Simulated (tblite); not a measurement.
# Dissociation calculation, with input and output: C$_{4}$H$_{13}$AsSi

The run: dissociation calculation of C$_{4}$H$_{13}$AsSi. Method and program: GFN1-xTB, U-SCC (tblite 0.8.0).

The geometry comes from this level: GFN2-xTB.

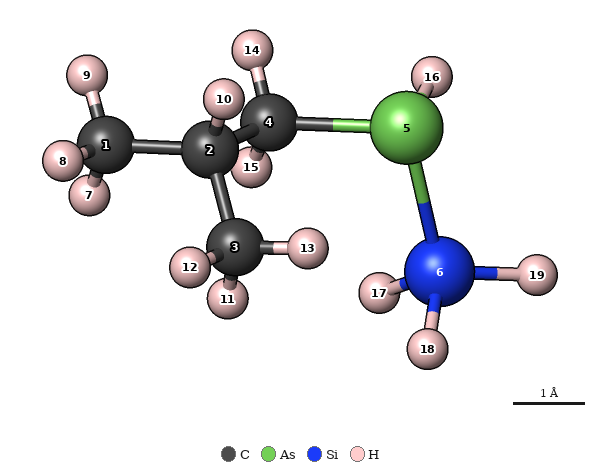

The structure (ball-and-stick view, seen at a tilt; atoms are numbered from 1 in the order of the input). Bond lengths as drawn: As–C 2.00 Å, As–H 1.51 Å, As–Si 2.33 Å, C–C 1.52 to 1.53 Å, C–H 1.09 to 1.10 Å and H–Si 1.47 Å.

**The input (calc.py)**
```python
"""GFN1-xTB bond snapping energies"""
import json
import numpy as np
from tblite.interface import Calculator
from rdkit import Chem

mol = Chem.MolFromMolFile("molecule.sdf", removeHs=False, sanitize=False)
symbols = [a.GetSymbol() for a in mol.GetAtoms()]
numbers = np.array([a.GetAtomicNum() for a in mol.GetAtoms()])
positions = mol.GetConformer().GetPositions() / 0.5291772

def run(atoms, charge, uhf):
    calculator = Calculator("GFN1-xTB", numbers[atoms], positions[atoms], charge=charge, uhf=uhf)
    calculator.set("verbosity", 0)
    calculator.add("spin-polarization", 1.0)
    return calculator.singlepoint()

result = run(list(range(len(numbers))), 0, 0)
a, b = [1, 2, 3, 4, 5, 9, 10, 11, 12, 13, 14, 15, 16, 17, 18], [0, 6, 7, 8]  # atoms on either side of the bond
channels = [[0, 1, 0, 1], [1, 0, -1, 0], [-1, 0, 1, 0]]  # charge and unpaired electrons of a, then of b
print(f"whole molecule: E = {result.get('energy'):.8f} Eh")
print("fragment a:", " ".join(symbols[i] for i in a), "  fragment b:", " ".join(symbols[i] for i in b))
de = []
for qa, na, qb, nb in channels:
    ea, eb = run(a, qa, na).get("energy"), run(b, qb, nb).get("energy")
    de.append(float(ea + eb - result.get("energy")))
    print(f"a({qa:+d}, {na}) + b({qb:+d}, {nb}): E(a) = {ea:.6f}, E(b) = {eb:.6f} Eh, snapping energy {de[-1] * 627.5095:.3f} kcal/mol")
out = {k: np.asarray(result.get(k)).tolist() for k in ("energy", "gradient", "charges", "dipole", "orbital-energies", "orbital-occupations")}
out.update(symbols=symbols, positions=(positions * 0.529177210903).tolist(), snap=de)
json.dump(out, open("results.json", "w"))
```

**File molecule.sdf**
```

     RDKit          3D

 19 18  0  0  0  0  0  0  0  0999 V2000
    1.9966   -1.4133   -0.3247 C   0  0  0  0  0  0  0  0  0  0  0  0
    1.2756   -0.0897   -0.0729 C   0  0  0  0  0  0  0  0  0  0  0  0
    0.6480    0.4248   -1.3640 C   0  0  0  0  0  0  0  0  0  0  0  0
    0.2236   -0.2606    1.0212 C   0  0  0  0  0  0  0  0  0  0  0  0
   -0.7792    1.4223    1.4031 As  0  0  0  0  0  3  0  0  0  0  0  0
   -2.7158    0.9692    0.1974 Si  0  0  0  0  0  4  0  0  0  0  0  0
    1.2949   -2.1618   -0.6889 H   0  0  0  0  0  0  0  0  0  0  0  0
    2.7806   -1.2885   -1.0688 H   0  0  0  0  0  0  0  0  0  0  0  0
    2.4504   -1.7857    0.5915 H   0  0  0  0  0  0  0  0  0  0  0  0
    2.0139    0.6488    0.2688 H   0  0  0  0  0  0  0  0  0  0  0  0
   -0.1473   -0.2422   -1.6936 H   0  0  0  0  0  0  0  0  0  0  0  0
    1.3943    0.4906   -2.1533 H   0  0  0  0  0  0  0  0  0  0  0  0
    0.2251    1.4206   -1.2093 H   0  0  0  0  0  0  0  0  0  0  0  0
    0.7246   -0.5617    1.9476 H   0  0  0  0  0  0  0  0  0  0  0  0
   -0.4661   -1.0653    0.7484 H   0  0  0  0  0  0  0  0  0  0  0  0
   -1.4006    0.8740    2.6649 H   0  0  0  0  0  0  0  0  0  0  0  0
   -3.0519   -0.4640    0.1539 H   0  0  0  0  0  0  0  0  0  0  0  0
   -2.5968    1.4159   -1.1988 H   0  0  0  0  0  0  0  0  0  0  0  0
   -3.8696    1.6667    0.7774 H   0  0  0  0  0  0  0  0  0  0  0  0
  2  1  1  0
  3  2  1  0
  4  2  1  0
  5  4  1  0
  6  5  1  0
  7  1  1  0
  8  1  1  0
  9  1  1  0
 10  2  1  0
 11  3  1  0
 12  3  1  0
 13  3  1  0
 14  4  1  0
 15  4  1  0
 16  5  1  0
 17  6  1  0
 18  6  1  0
 19  6  1  0
M  END
$$$$
```

Run on 1 thread of Intel Xeon @ 2.50GHz (Skylake/Cascade Lake), 189 GiB of memory available, shared host.

Launched with:
```bash
python calc.py
```

**Output**
```
whole molecule: E = -19.70025897 Eh
fragment a: C C C As Si H H H H H H H H H H   fragment b: C H H H
a(+0, 1) + b(+0, 1): E(a) = -15.879532, E(b) = -3.635890 Eh, snapping energy 115.987 kcal/mol
a(+1, 0) + b(-1, 0): E(a) = -15.400019, E(b) = -3.823884 Eh, snapping energy 298.918 kcal/mol
a(-1, 0) + b(+1, 0): E(a) = -16.104451, E(b) = -3.037722 Eh, snapping energy 350.204 kcal/mol
```

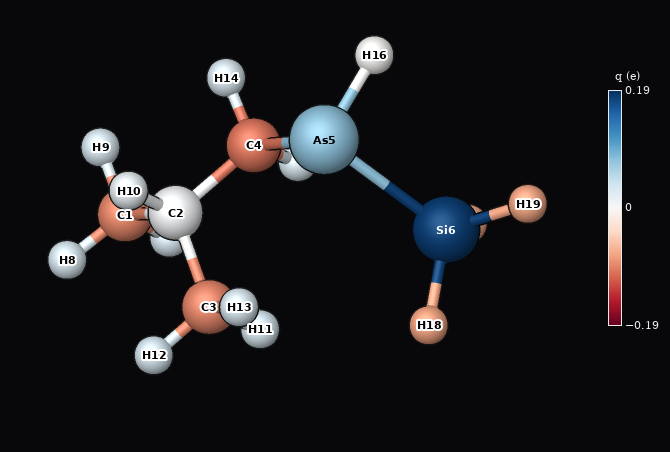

Mulliken charges, as the colour of each atom (ball-and-stick view, seen at a tilt; atoms are numbered from 1 in the order of the input). By element: C −0.10 to 0.00, As +0.08, Si +0.18 and H −0.07 to +0.03 e.

**Results in brief**

| quantity | value |
| --- | --- |
| outcome | converged |
| total energy | −19.700259 hartree |
| basis functions | 60 |
| largest force | 0.311 eV/Å |
| HOMO | −10.82 eV |
| LUMO | −6.27 eV |
| dipole moment | 1.60 D |
| wall time | 0.85 s |
| peak memory | 0.069 GiB |
